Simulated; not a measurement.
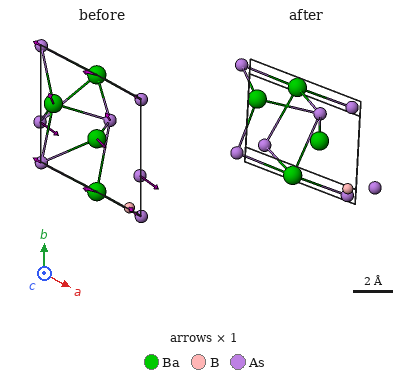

The structure of solid Ba3BAs3 (built on the Tl3SbS3-160 type type) before (left) and after (right) a relaxation, at one scale. The purple arrows give the displacements (the part carried along by the change of the cell is left out), at their true length.

Style: ball-and-stick. Shown: the cell of the calculation, reduced to other axes, along the c axis. Lengths and directions refer to the drawn axes.

Case: shaken.

These are results of an electronic-structure code, DFT, PBEsol, plane waves, PAW, not measurements. Set-up: plane-wave cutoff 420 eV; k-point mesh 4 × 4 × 4; occupations fermi dirac; smearing width 0.05 eV; no spin polarisation; cell and atoms relaxed; force threshold 0.01 eV/Å; at most 120 steps.

Question: Describe what moved and what it gained.

Answer: After 28 accepted moves (30 points after the start) the energy has fallen by 2.420 eV per cell of the calculation. Largest force component: 2.8 eV/Å at the start, 0.0042 eV/Å at the end. The pressure goes from 3.29 to 0.00 GPa. The SCF was repeated twice at an unchanged geometry on a basis and grid sized afresh for the cell, which shifted the energy by 39.0 meV per cell of the calculation at most. The largest move relative to the cell is that of an As atom, 1.35 Å roughly along [3 −1 −1]. Largest moves by element: As 1.35 Å, Ba 0.87 Å, B 0.46 Å. Cell: a 6.236 → 6.661 Å (+6.8 %), b 6.495 → 4.948 Å (−23.8 %), c 6.594 → 7.628 Å (+15.7 %), α 109.5° → 105.3°, β 107.5° → 113.1°, γ 109.0° → 97.9°. Volume +1.5 %. Some distances before and after: As–Ba 5.452 → 3.315 Å, As–Ba 3.046 → 5.100 Å, As–Ba 5.281 → 3.314 Å, As–Ba 5.234 → 3.337 Å. New bonds form, among them: As–Ba (5.22 → 3.34 Å), As–Ba (5.23 → 3.34 Å), As–Ba (5.28 → 3.31 Å), As–Ba (5.45 → 3.31 Å). Bonds break, among them: As–Ba (3.05 → 5.10 Å), As–Ba (3.35 → 5.10 Å), As–Ba (3.98 → 5.32 Å). Bond angles that change, for instance: Ba–As–B 74.5° → 124.3°, Ba–As–B 97.2° → 144.9°, As–Ba–As 134.3° → 90.8°. The space group (tolerance 0.01 Å) goes from P1 (No. 1) to Cm (No. 8).

Timing: the PBEsol relaxation behind this (7 atoms in its input) needed 5.3 min (wall time) on 4 threads of Arm Neoverse V1, with a peak memory of 0.72 GiB. The command was `dft run input.yaml --threads 4 --pin off --max-ram 4608MiB --backend cpu --events-out ev --progress --plain --runs-dir out`. The host was shared with other jobs. The program was a development build.
